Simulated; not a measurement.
The input:

```
crystal:
  lattice:
    - [5.916258621, 0.0, 0.0]
    - [0.0, 5.916258621, 0.0]
    - [0.0, 0.0, 5.916258621]
  atoms:
    - { symbol: La, position: [0.5, 0.5, 0.5] }
    - { symbol: Ta, position: [0.0, 0.0, 0.0] }
    - { symbol: Tl, position: [0.0, 0.5, 0.5] }
    - { symbol: Tl, position: [0.5, 0.0, 0.5] }
    - { symbol: Tl, position: [0.5, 0.5, 0.0] }
basis:
  ecutwfc: 420
kpoints:
  mp_grid: { grid: [6, 6, 6] }
  band_path:
    path:
      - [[0.0, 0.0, 0.0], [0.0, 0.5, 0.0], [0.5, 0.5, 0.0], [0.0, 0.0, 0.0], [0.5, 0.5, 0.5], [0.0, 0.5, 0.0]]
      - [[0.5, 0.5, 0.5], [0.5, 0.5, 0.0]]
    npoints: 14
hamiltonian:
  xc: pbe
scf:
  occupations: { method: gaussian, width: 0.1 }
  n_extra_bands: 12
output:
  forces: true
  stress: true
  eigenvalues: true
  populations: true
  dos: { projected: true, de: 0.02, nscf_kmesh: { grid: [8, 8, 8] } }
  bader: true
  write_density: true
  write_potential: true
  elf: true
  volumetric_format: npy
```

Run as:
```bash
dft run input.yaml --threads 1 --pin off --max-ram 2560MiB --backend cpu --events-out ev --progress --plain --runs-dir out
```

What will the band structure and density of states look like? The path is Γ–X–M–Γ–R–X|R–M.

A metal: bands cross the Fermi level along this path. Bands cross the Fermi level on every line of the path. The density of states at the Fermi level isn't well fixed here: it changes fast, and within 0.3 eV it runs from 3.5 to 19 per eV and cell.

The structure is an invented one, so it need not be a known or stable phase. Spin-orbit coupling is left out, which matters for Tl and Ta. The run has no spin polarisation, and a density of states this high at the Fermi level may favour a magnetic state.

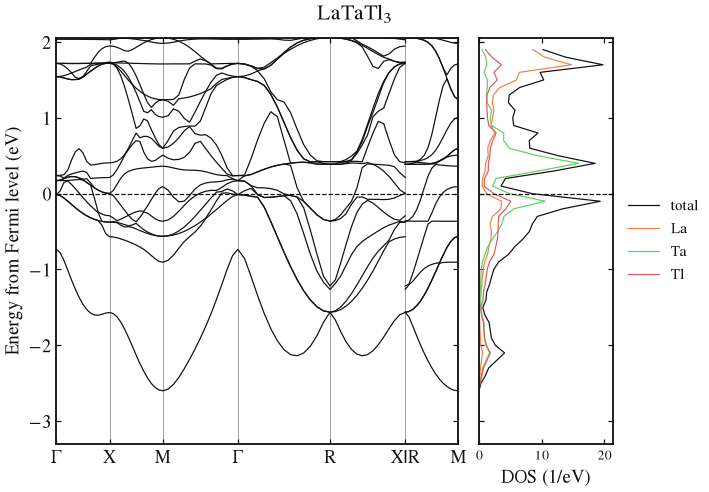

Band structure and density of states. Energies are counted from the Fermi level. The partial curves are projected on Löwdin-orthogonalised atomic shells.

The PBE single point behind this (5 atoms in its input) took 75 s on one thread of Arm Neoverse V2, with a peak memory of 0.69 GiB. The host was shared, and the program was a development build.
